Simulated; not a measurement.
# InSe (R3m): zone-centre modes under pressure, part 2 of 3

Wanted: Grüneisen parameters and pressure coefficients of the modes of InSe (R3m).

DFT PBEsol+D3(BJ), scalar-relativistic, plane waves, PAW; PAW set soft_1.

So far: Set-up; Bringing the structure to rest.

The database entry behind the starting cell differs from later determinations by our own check (c about 1.5 % long), so it need not match the best structure at ambient conditions.

In doubt: the program warns that the response may not be converged on this k-mesh (step 4), which bears on the force constants and all frequencies.

### 3. Tight relaxation

Phonons need small forces and stress, so the relaxation is finished with tight tolerances on 12×12×12 k points.

The input, input.yaml:

```yaml
crystal:
  lattice:
    - [1.98038964, 1.1433784917, 8.0606835568]
    - [-1.98038964, 1.1433784917, 8.0606835568]
    - [0.0, -2.2867569835, 8.0606835568]
  atoms:
    - { symbol: Se, position: [0.3878188541, 0.3878188541, 0.3878188541] }
    - { symbol: Se, position: [0.1675682849, 0.1675682849, 0.1675682849] }
    - { symbol: In, position: [1.001147898, 0.001147898, 0.001147898] }
    - { symbol: In, position: [0.887464963, 0.887464963, 0.887464963] }
kpoints:
  mp_grid: { grid: [12, 12, 12] }
hamiltonian:
  xc: pbesol
  dispersion: d3bj
  pseudopotentials: { kind: paw, paw: { folder: soft_1 }, xc_functional: pbe }
scf:
  occupations: { method: fixed }
output:
  forces: true
  stress: true
  eigenvalues: true
relax:
  adjacent_minimum: "off"
  f_tol: 0.001
  max_steps: 60
  cell: { stress_tol: 0.01 }
```

Command:

```bash
dft run input.yaml --threads 8 --pin off --max-ram 16384MiB --backend cpu --events-out ev --progress --plain --runs-dir out
```

Numbers of over 12 decimals in the logs are rounded to 6 here.

The log of the run:

```text
[...]
Crystal: 4 atoms, lattice volume = 109.513 Å³
Basis set: ecut = 420 eV, 2157 PW (Γ), FFT grids on a1−a3, a2−a3, a3, exchange–correlation on 54×54×120 points (8 copies of the dense FFT grid, shifted against one another)
Bands: 35, of which v1, the nominal top of the filled ones, is band 29 counted from 1 (28 counted from 0)
Symmetry: 6 space group operations
[...]
cell:  # Å, volume = 109.5125 Å³
    - [1.980390, 1.143378, 8.060684]
    - [-1.980390, 1.143378, 8.060684]
    - [0.0, -2.286757, 8.060684]
  atoms:
    - { symbol: Se, position: [0.3878188541, 0.3878188541, 0.3878188541] }
    - { symbol: Se, position: [0.167568, 0.167568, 0.167568] }
    - { symbol: In, position: [1.001147898, 0.0011479, 0.0011479] }
    - { symbol: In, position: [0.887465, 0.887465, 0.887464963] }
[key lines of the parts left out:]
SCF converged after 6 iterations
Free energy (F): -21902.500716 eV
Fermi energy:    7.936296 eV
P = ⅓ Tr σ = -0.0005 GPa (-0.005 kbar)
```

Elapsed: 39 s, on 8 threads of Arm Neoverse N1, shared host; peak memory 0.88 GiB; 5.1 min of CPU time.

Little changed from the start: no atom moved by 0.005 Å and no cell edge by 0.1 %.

This step gave:

```yaml
pressure: -5.43e-4 GPa
```

The largest force component left is 0.89 meV/Å and the pressure is -0.001 GPa, within the tolerances set. The cell now holds 27.38 Å³/atom.

### 4. Zone-centre response at rest

The modes at rest are the reference of the series, and the response to a field gives the dielectric tensor and the Born charges.

input.yaml, as its differences from that of step 3:

```diff
@@ -19,9 +19,6 @@
 output:
-  forces: true
-  stress: true
   eigenvalues: true
-relax:
-  adjacent_minimum: "off"
-  f_tol: 0.001
-  max_steps: 60
-  cell: { stress_tol: 0.01 }
+phonons:
+  method: dfpt
+  dielectric: true
+  rigid_motions: translations
```

The log of the run:

```text
[...]
Crystal: 4 atoms, lattice volume = 109.513 Å³
Basis set: ecut = 420 eV, 2157 PW (Γ), exchange–correlation on 120×120×120 points (8 copies of the dense FFT grid, shifted against one another)
Bands: 35, of which v1, the nominal top of the filled ones, is band 29 counted from 1 (28 counted from 0)
Symmetry: 6 space group operations
k-points: 476 of 1728 (irreducible under 2 space group operations, time reversal used)
[...]
SCF iter   1: F=—  HF=-21905.323955 eV  |F-HF|=—  |Δ(HF+E_count)|=         —  Δρ=5.20e-2  dr2=1.59e1  ethr=3.10e-3  ⟨swp⟩=5.0  Hψ=60784  notcnv=0  defer=1762
[...]
SCF iter  13: F=-21902.500716 eV  HF=-21902.500716 eV  |F-HF|=3.64e-12  |Δ(HF+E_count)|=  4.73e-11  Δρ=4.97e-8  dr2=3.16e-12  ethr=1.00e-12  ⟨swp⟩=6.0  Hψ=78086  notcnv=0
SCF 1 converged in 13 iterations: F = -21902.500716 eV  dr2 = 3.16e-12
[...]
NSCF: frozen V_eff on 12 k-points
DFPT response loops at Γ: preconditioner auto → Resta (q_TF=auto, 2.454 Å⁻¹)  ε∞=13.3 (no band partly filled); β = 1.00, the filter's whole step (`scf.mixing.beta` (0.50) is not read by the response loops at its default; to damp them type it under 1.00, their step now; it binds the ground state too); Broyden in place of MSR1
── the response to a field inside a basis, on 14×14×14 k-points: an SCF that follows is theirs, and a resumed run solves both again ──
Bands: 30, of which v1, the nominal top of the filled ones, is band 29 counted from 1 (28 counted from 0)
k-points: 280
[...]
Eigensolver: Dense (280 Hₖ)
SCF iter   1: F=—  HF=-21902.479812 eV  |F-HF|=—  |Δ(HF+E_count)|=         —  Δρ=1.08e-4  dr2=4.13e-6  ethr=1.00e-1
[...]
SCF iter   4: F=-21902.479817 eV  HF=-21902.479817 eV  |F-HF|=1.34e-8  |Δ(HF+E_count)|=   8.53e-8  Δρ=3.36e-6  dr2=2.01e-8  ethr=2.97e-10
SCF 1 converged in 4 iterations: F = -21902.479817 eV  dr2 = 2.01e-8
[...]
WARN: field response: ε∞ stands inside a basis, on 14×14×14 points; the force constants stand on the 12×12×12 k-mesh, whose period is 9.69 times the interband length at k = (-0.5000, -0.5000, -0.5000), direct gap 0.341 eV, under 14: take them and everything formed from them as unconverged, and compare with a denser kpoints.mp_grid
SCF converged after 13 iterations
Free energy (F): -21902.500716 eV
[...]
Internal energy: -21902.500716 eV  (E = F + TS)
E sigma→0 (E₀):  -21902.500716 eV
Fermi energy:    7.936296 eV
[...]
--- Band table (eV; the first three rows and the last of 476) ---
  k-point 0: bands = [... 25 lower, 6.4728, 6.4728, 6.7127, 6.7127, 9.8747, 10.0163, 12.2448, 12.2448, ... 2 higher]
  k-point 1: bands = [... 25 lower, 6.3249, 6.3687, 6.6402, 6.6526, 10.0146, 10.4086, 11.8097, 12.3116, ... 2 higher]
  k-point 2: bands = [... 25 lower, 6.0863, 6.1201, 6.4377, 6.7427, 10.1267, 10.5829, 11.6185, 12.3076, ... 2 higher]
  k-point 475: bands = [... 25 lower, 6.4009, 6.7974, 6.7974, 7.9363, 8.2774, 10.1114, 12.1054, 12.1054, ... 2 higher]
--- Phonons (Γ-DFPT): 8 representative perturbations + reference, on 476 of 1728 k-points (Σ response iterations 24) ---
  k mesh reduced under 2 symmetry operations, with k and −k counted as one. Each operation leaves every solved perturbation unchanged. A smaller set is not considered because the run solves the response to a homogeneous field
  ASR residual: 8.758e-5 → 0.000e0 eV/Å²; symmetrization residual: 1.415e-5 eV/Å²
  pairwise dispersion correction: d3bj (s6 = 1.0, s8 = 2.9491, a1 = 0.4466, a2_bohr = 6.1742), with the weights of each atom's references fixed at the reference crystal's, and the forces and stress that the weights' published response gives there kept as a pressure on the atom's counted neighbours (hamiltonian.dispersion)
  ASR residual per site (eV/Å²): 1.79e-5 1.62e-5 8.45e-5 8.76e-5
  Γ frequencies (cm⁻¹): 0.00 0.00 0.00 39.69 39.69 119.08 176.91 176.91 179.50 179.50 191.61 230.27
  ε∞ (high-frequency dielectric tensor):
        9.011164     0.000000    -0.000000
        0.000000     9.011164    -0.000000
       -0.000000    -0.000000    11.638416
  ε⁰ (static dielectric tensor: ions relaxed, cell fixed):
       12.335338     0.000000    -0.000000
        0.000000    12.335338    -0.000000
       -0.000000    -0.000000    12.699749
  ε⁰ − ε∞ (ionic part):
        3.324174     0.000000    -0.000000
        0.000000     3.324174     0.000000
       -0.000000     0.000000     1.061333
  softest optical mode at Γ: 39.69 cm⁻¹; the repairs (sum rule, projections) moved no ω² at Γ by more than (0.89 cm⁻¹)²
  Born effective charges Z* (e; rows j = field, columns β = displacement):
    site 0:
        -2.36119    0.00000    0.00000
         0.00000   -2.36119   -0.00000
         0.00000   -0.00000   -1.50484
    site 1:
        -2.32345    0.00000    0.00000
        -0.00000   -2.32345   -0.00000
         0.00000   -0.00000   -1.33703
    site 2:
         2.29906   -0.00000   -0.00000
        -0.00000    2.29906    0.00000
        -0.00000    0.00000    1.48151
    site 3:
         2.38558    0.00000   -0.00000
         0.00000    2.38558    0.00000
        -0.00000    0.00000    1.36037
  Z* charge neutrality: 7.108e-3 e pre-enforcement
  solved inside a basis spanned on kpoints, on 14×14×14 k-points transformed towards the longest dipole: ε∞ is read to err by 4.8e-2, Z* by 2.1e-2 e (field_mesh: kpoints solves on kpoints); Z* is corrected for what the basis lacks
  optical modes at Γ without the LO–TO term, one row a degenerate level:
      ω (cm⁻¹)  modes    IR ((D/Å)²/amu)
         39.69      2             0.0037
        119.08      1             0.0028
        176.91      2             3.5043
        179.50      2             7.3148
        191.61      1             1.9926
        230.27      1             0.0013
  optical modes at Γ + LO–TO along q̂ = [1.0000, 0.0000, 0.0000]:
      ω (cm⁻¹)  modes    IR ((D/Å)²/amu)
         39.69      1             0.0019
         39.72      1             0.0010
        119.08      1             0.0028
        176.91      1             1.7522
        177.71      1             0.0069
        179.50      1             3.6574
        191.61      1             1.9926
        208.88      1             5.4035
        230.27      1             0.0013
  optical modes at Γ + LO–TO along q̂ = [0.0000, 1.0000, 0.0000]:
      ω (cm⁻¹)  modes    IR ((D/Å)²/amu)
         39.69      1             0.0019
         39.72      1             0.0010
        119.08      1             0.0028
        176.91      1             1.7522
        177.71      1             0.0069
        179.50      1             3.6574
        191.61      1             1.9926
        208.88      1             5.4035
        230.27      1             0.0013
  optical modes at Γ + LO–TO along q̂ = [0.0000, 0.0000, 1.0000]:
      ω (cm⁻¹)  modes    IR ((D/Å)²/amu)
         39.69      2             0.0037
        119.10      1             0.0021
        176.91      2             3.5043
        179.50      2             7.3148
        200.12      1             1.9926
        230.27      1             0.0020
```

It took 20 min on 8 threads; peak memory 7.2 GiB; 2.6 h of CPU time.

Numbers from this step:

* sum-rule residual before enforcement: 8.76e-5 eV/Å²
* miss of the charge sum rule: 0.007108 e
* estimated error of the dielectric tensor: 0.04811
* estimated error of the Born charges: 0.02072 e
* point group: 3m
* highest optical mode at the zone centre (no LO-TO term): 230.3 cm⁻¹
* lowest optical zone-centre mode: 39.69 cm⁻¹
* mean high-frequency dielectric constant: 9.887
* largest Born charge (third of the trace): -2.076 e
* mean static dielectric constant: 12.46
* top of the zone-centre spectrum with the field: 230.3 cm⁻¹

Without the LO-TO term. Patterns of degenerate modes are one choice out of their space. Modes at Γ, with each element's share of the kinetic energy:

| mode | frequency (cm⁻¹) | symmetry | Se % | In % |
| --- | --- | --- | --- | --- |
| 1 | 0.0 | acoustic | 41 | 59 |
| 2 | 0.0 | acoustic | 41 | 59 |
| 3 | 0.0 | acoustic | 41 | 59 |
| 4 | 39.7 | E | 36 | 64 |
| 5 | 39.7 | E | 36 | 64 |
| 6 | 119.1 | A1 | 70 | 30 |
| 7 | 176.9 | E | 62 | 38 |
| 8 | 176.9 | E | 62 | 38 |
| 9 | 179.5 | E | 61 | 39 |
| 10 | 179.5 | E | 61 | 39 |
| 11 | 191.6 | A1 | 59 | 41 |
| 12 | 230.3 | A1 | 30 | 70 |

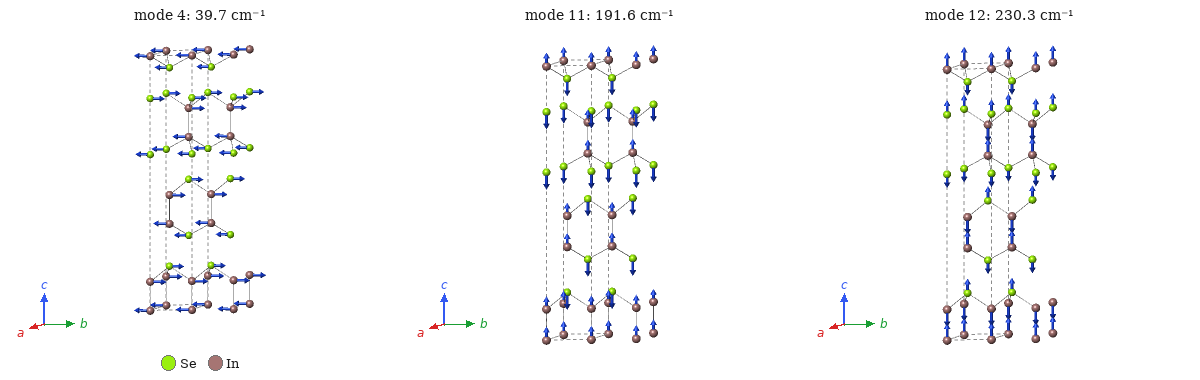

Displacement patterns of modes 4, 11 and 12 at Γ; arrows are exaggerated. Bonds to atoms that aren't drawn are left out. 1×2×1 conventional cells are drawn. Some periodic images of atoms are drawn too.

Optical modes at the zone centre, without and with the macroscopic field of the longitudinal modes; each column is sorted by frequency, so a row need not hold one and the same mode. Modes with and without the field, by row:

| rank among optical modes | no field (cm⁻¹) | q along (1, 0, 0) (cm⁻¹) | q along (0, 0, 1) (cm⁻¹) |
| --- | --- | --- | --- |
| 1 | 39.7 | 39.7 | 39.7 |
| 2 | 39.7 | 39.7 | 39.7 |
| 3 | 119.1 | 119.1 | 119.1 |
| 4 | 176.9 | 176.9 | 176.9 |
| 5 | 176.9 | 177.7 | 176.9 |
| 6 | 179.5 | 179.5 | 179.5 |
| 7 | 179.5 | 191.6 | 179.5 |
| 8 | 191.6 | 208.9 | 200.1 |
| 9 | 230.3 | 230.3 | 230.3 |

Born charge (rows field, columns displacement) (e), principal values of the symmetric part by kind of site:

| atom | atoms with these values | low | middle | high | mean |
| --- | --- | --- | --- | --- | --- |
| Se1 | 1 | -2.36 | -2.36 | -1.50 | -2.08 |
| Se2 | 1 | -2.32 | -2.32 | -1.34 | -1.99 |
| In3 | 1 | 1.48 | 2.30 | 2.30 | 2.03 |
| In4 | 1 | 1.36 | 2.39 | 2.39 | 2.04 |

In full for In4:

```
2.39 0.00 0.00
0.00 2.39 0.00
0.00 0.00 1.36
```

High-frequency dielectric tensor:

```
 9.01  0.00  0.00
 0.00  9.01  0.00
 0.00  0.00 11.64
```

Static dielectric tensor (ions relaxed, fixed cell):

```
12.34  0.00  0.00
 0.00 12.34  0.00
 0.00  0.00 12.70
```

Transverse modes. Infrared lines, with heights relative to the strongest:

| position (cm⁻¹) | label | relative intensity |
| --- | --- | --- |
| 40 | E | 0.1 |
| 119 | A1 | 0.0 |
| 177 | E | 48 |
| 180 | E | 100 |
| 192 | A1 | 27 |
| 230 | A1 | 0.0 |

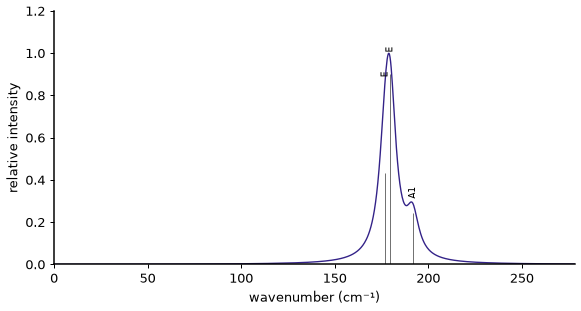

The infrared spectrum, broadened with Lorentzians of width 8 cm⁻¹; bars mark the lines.

Before it was imposed, the acoustic sum rule was missed by 8.8e-5 eV/Å² and the charge sum rule by 0.0071 e. Small misses are needed for a sound result but don't prove that mesh and cutoff are converged. The lowest optical mode is real, 39.7 cm⁻¹.

The log warns of the k mesh: “the force constants stand on the 12×12×12 k-mesh, whose period is 9.69 times the interband length at k = (-0.5000, -0.5000, -0.5000), direct gap 0.341 eV, under 14: take them and everything formed from them as unconverged”. So the frequencies of this run count as unconverged too.

### 5. A member of the series: 0.96 times the volume at rest

The cell is set to 0.96 times the volume at rest, and shape and atoms relax at that volume.

The input, input.yaml:

```yaml
crystal:
  lattice:
    - [1.956039564, 1.1293199688, 7.9321172829]
    - [-1.956039564, 1.1293199688, 7.9321172829]
    - [0.0, -2.2586399376, 7.9321172829]
  atoms:
    - { symbol: Se, position: [0.3888489812, 0.3888489812, 0.3888489812] }
    - { symbol: Se, position: [0.1665627019, 0.1665627019, 0.1665627019] }
    - { symbol: In, position: [1.0014047207, 0.0014047207, 0.0014047207] }
    - { symbol: In, position: [0.8871835962, 0.8871835962, 0.8871835962] }
kpoints:
  mp_grid: { grid: [12, 12, 12] }
hamiltonian:
  xc: pbesol
  dispersion: d3bj
  pseudopotentials: { kind: paw, paw: { folder: soft_1 }, xc_functional: pbe }
scf:
  occupations: { method: gaussian, width: 0.02 }
output:
  forces: true
  stress: true
  eigenvalues: true
relax:
  adjacent_minimum: "off"
  f_tol: 0.001
  max_steps: 60
  cell: { stress_tol: 0.01, fix: [volume] }
```

The log of the run:

```text
[...]
Crystal: 4 atoms, lattice volume = 105.132 Å³
Basis set: ecut = 420 eV, 2091 PW (Γ), FFT grids on a1−a3, a2−a3, a3, exchange–correlation on 54×54×120 points (8 copies of the dense FFT grid, shifted against one another)
Bands: 35, of which v1, the nominal top of the filled ones, is band 29 counted from 1 (28 counted from 0)
Symmetry: 6 space group operations
[...]
cell:  # Å, volume = 105.1320 Å³
    - [1.957459, 1.130140, 7.920616]
    - [-1.957459, 1.130140, 7.920616]
    - [-1.212379062998135e-19, -2.260279, 7.920616]
  atoms:
    - { symbol: Se, position: [0.389809, 0.389809, 0.389809] }
    - { symbol: Se, position: [0.165631, 0.165631, 0.165631] }
    - { symbol: In, position: [1.001588, 0.0015885, 0.0015885] }
    - { symbol: In, position: [0.886971, 0.886971, 0.886971] }
[key lines of the parts left out:]
SCF converged after 7 iterations
Free energy (F): -21902.479558 eV
Fermi energy:    8.716376 eV
P = ⅓ Tr σ = 1.6335 GPa (16.335 kbar)
```

The job ended after 97 s (8 threads; peak memory 0.88 GiB; 12 min of CPU time).

The steps of the relaxation:

| step | energy less that of the first step (eV) | largest force component (eV/Å) | pressure (GPa) | volume (Å³) |
| --- | --- | --- | --- | --- |
| 1 | 0.0000 | 0.1568 | 2.09 | 105.13 |
| 2 | 0.0064 | 0.2395 | 0.96 | 105.13 |
| 3 | -0.0031 | 0.0154 | 1.64 | 105.13 |
| 4 | -0.0031 | 0.0053 | 1.63 | 105.13 |
| 5 | -0.0031 | 0.0001 | 1.63 | 105.13 |
| 6* | -0.0031 | 0.0001 | 1.63 | 105.13 |

Relaxation steps marked * repeat the geometry before them on a plane-wave basis chosen anew for their cell, so energy and pressure can jump there. Relaxation step 2 was tried and not accepted.

Forces are held to the 6 operations that the run works with; a distortion that breaks them can't arise in this run.

| conventional cell, symmetrised | before | after | change |
| --- | --- | --- | --- |
| a (Å) | 3.912 | 3.915 | +0.1 % |
| b (Å) | 3.912 | 3.915 | +0.1 % |
| c (Å) | 23.796 | 23.762 | -0.1 % |
| volume (Å³/atom) | 26.28 | 26.28 | +0.0 % |

The atoms that moved most (Å, as changes of fractional coordinates times the final cell):

| atom | dx | dy | dz | length |
| --- | --- | --- | --- | --- |
| Se1 | 0.000 | 0.000 | 0.023 | 0.023 |
| Se2 | 0.000 | 0.000 | -0.022 | 0.022 |
| In4 | 0.000 | 0.000 | -0.005 | 0.005 |

The relaxed structure:

```xyz
4
Lattice="1.9575 1.1301 7.9206 -1.9575 1.1301 7.9206 0.0000 -2.2603 7.9206" Properties=species:S:1:pos:R:3 pbc="T T T"
Se    0.0000    0.0000    9.2626
Se    0.0000    0.0000    3.9357
In    1.9575    1.1301    7.9584
In    0.0000    0.0000   21.0761
```

This step gave:

- pressure: 1.634 GPa
- gap on the k-mesh: 0.4620 eV
- volume per atom: 26.28 Å³

The largest force component left is 0.074 meV/Å, at a pressure of 1.63 GPa.

(Continued in part 3 of 3.)

[Logs are printed without paths, hosts, clocks, repeated set-up lines and the standing remarks that a program may print on its own settings, such as how far it seeks lower states.]

[Hosts, paths, dates, database ids (printed as entryN), source tags and the programs' standing remarks are cut or masked in the printed files.]
